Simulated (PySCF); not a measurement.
## Electronic structure of C3H6As (doublet) in real space

Input file:

```
{"job": {"kind": "epr", "basis": "pcH-1"}, "charge": 0, "multiplicity": 2}
C      1.927526     0.113623     0.100666
C      0.650817    -0.336425    -0.065320
C     -0.457633     0.481565    -0.233357
As    -2.224788    -0.145968    -0.633585
H      2.748176    -0.562593     0.257488
H      2.150882     1.166685     0.093449
H      0.478378    -1.409004    -0.042234
H     -0.284670     1.550193    -0.310296
H     -2.101743    -1.406334     0.167969
H     -2.878062     0.552911     0.528982
```

Launched as:

```sh
OMP_NUM_THREADS=1 python probes_run.py task.json out
```

Geometry: GFN2-xTB.

Computed with UKS B3LYP, def2-TZVP-core on As, pcH-1 on C H, non-relativistic, mean-field spin-orbit, GIAO (PySCF 2.14.0, density-fitted response routines).

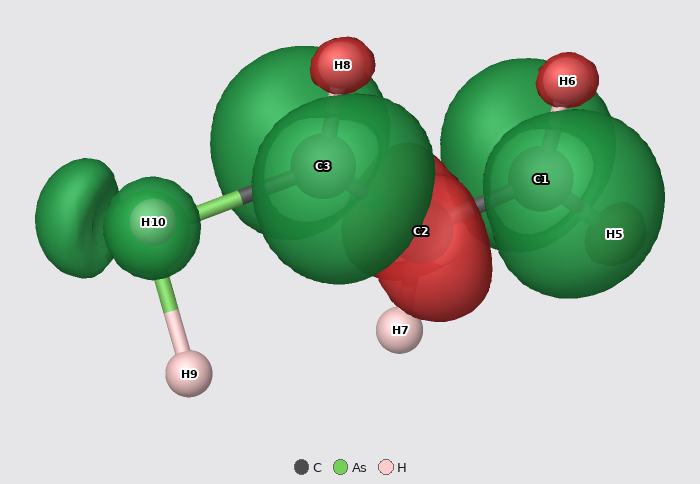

Figure 1. Isosurfaces of the spin density (α minus β) at +0.015 (green) and −0.015 e/Å³ (red), seen at a tilt.

Which atoms carry the spin?

Answer. The unpaired spin (1 electron) lies mostly on C3 (about 0.4), C1 (about 0.4) and As4 (about 0.1), in electrons by Hirshfeld's partition.

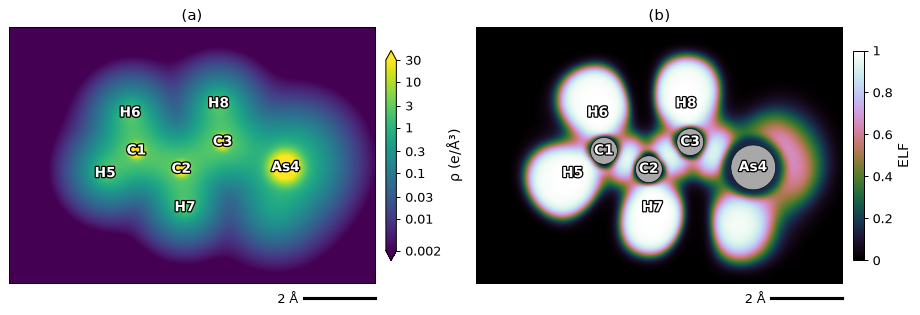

Figure 2. (a) total electron density; (b) electron localisation function on the plane of atoms C2, C1 and H6. Grey discs cover the atomic cores in the ELF map.

Interpret the plot.

Answer.
- Atoms in the plane: C, As and H.
- C–C (1.36 Å): the density is about 2.2 e/Å³ at the midpoint; the ELF peaks at about 0.95 between the atoms: a covalent bond.
- C–As (1.92 Å): ρ at the midpoint is about 1 e/Å³; the ELF peaks at about 0.90 between the atoms (localised, covalent bonding).
- C–H (1.07 Å): the density is about 2 e/Å³ at the midpoint; the ELF climbs to about 1 towards the hydrogen, as it does in any bond to H: an ordinary covalent bond to hydrogen.

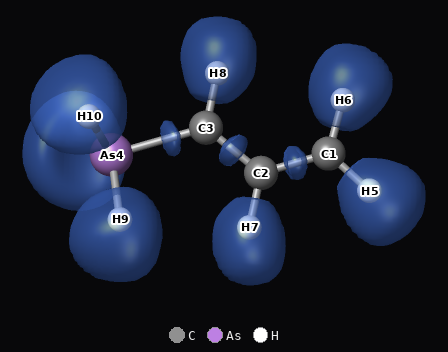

Figure 3. Isosurface of the electron localisation function at 0.85 (blue), seen across its widest extent. Core shells and regions of very low density are left out.

Describe the localisation domains.

Answer. At this value the surface marks out one region between bonded As–C atoms (shared pairs), two regions between bonded C–C atoms (shared pairs), six regions around hydrogen nuclei and one lobe on As, pointing away from the bonds (non-bonding electrons).

Timing: the PySCF run behind this (10 atoms in its input) took 66 s (wall time) on one thread of Arm Neoverse V2, with a peak memory of 0.96 GiB. The host was shared with other jobs, which can slow a run.
